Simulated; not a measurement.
# The band structure of 1T-BiSBr monolayer

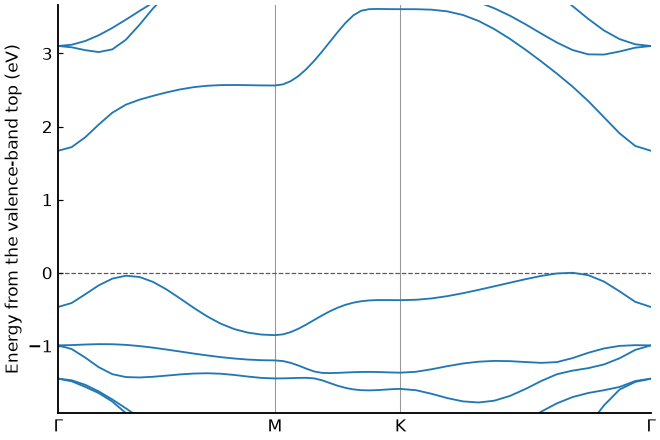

1T-BiSBr monolayer; a = 3.990 Å in the plane. These bands were computed with LDA (a plane-wave cutoff of 420 eV and 12 × 12 × 1 k-points). Zero is the top of the valence band.

On the lines shown, the highest filled state is between Γ and K (about 31 % of the way from Γ), the lowest empty one at Γ. The gap between them is 1.67 eV and indirect; the smallest vertical gap is 2.13 eV, between Γ and M (about 6 % of the way from Γ). LDA as a rule gives too small a gap, so the measured one is probably larger. Spin–orbit coupling is left out.

```
point  highest filled (eV)  lowest empty (eV)  difference (eV)
    Γ                −0.47               1.67             2.14
    M                −0.85               2.56             3.42
    K                −0.37               3.61             3.98
```

The run (SCF, bands and DOS, LDA, BiSBr, 3 atoms, k-mesh 12×12×1, cutoff 420 eV) took 29 s on 4 threads of Arm Neoverse N1, shared host.
